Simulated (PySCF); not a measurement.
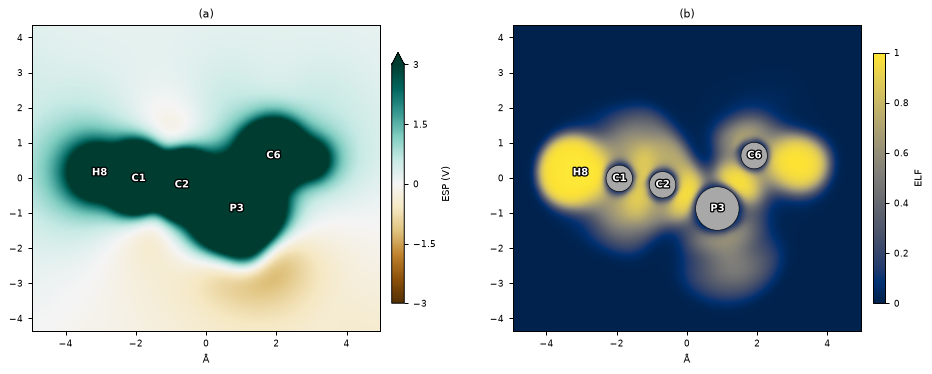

Figure 1: C₄H₇O₂P. (a) electrostatic potential; (b) electron localisation function on the plane of atoms C1, C2 and P3. Grey discs cover the atomic cores in the ELF map.

Geometry: GFN2-xTB, normal-mode sample at 600 K.

All numbers below come from PBE0/pcSseg-1, SCF density, gas phase, non-relativistic (PySCF 2.14.0).

The calculation's input:

```
{"job": {"kind": "nmr", "xc": "PBE0", "basis": "pcSseg-1"}, "charge": 0, "multiplicity": 1}
C      1.701791    -2.183986     0.501906
C      1.146996    -1.079010     0.363271
P      0.754645     0.576722     0.381250
O      1.023292     1.372603     1.622018
O      1.870204     1.161206    -0.743870
C     -0.812072     0.588955    -0.586898
C     -1.915173    -0.024051     0.390323
H      2.259436    -3.166566     0.517862
H      2.421646     1.733779    -0.237633
H     -0.547386    -0.071693    -1.512255
H     -1.139054     1.515735    -1.010002
H     -2.910064     0.288899    -0.030280
H     -1.865070     0.558944     1.336288
H     -1.789645    -1.136822     0.383452
```

Run with:

```sh
OMP_NUM_THREADS=1 python probes_run.py task.json out
```

> Describe what can be read from this map.

The section cuts through C, P and H sites. C–C (1.24 Å): the ELF peaks at about 0.85 between the atoms; a multiple bond. C–P (1.70 Å): the ELF peaks at about 0.95 between the atoms, as expected for a covalent bond. C–P (1.84 Å): the ELF peaks at about 0.95 between the atoms, as expected for a shared electron pair. Outside the dense part of the molecule the potential is most negative (−1.2 V) near O4, which lies off the plane.

Time and hardware: the PBE0/pcSseg-1 NMR shielding run behind this (14 atoms in its input) took 27 s of wall time on one thread of Arm Neoverse V1, with a peak memory of 0.74 GiB. The host was shared, so the time is rough.
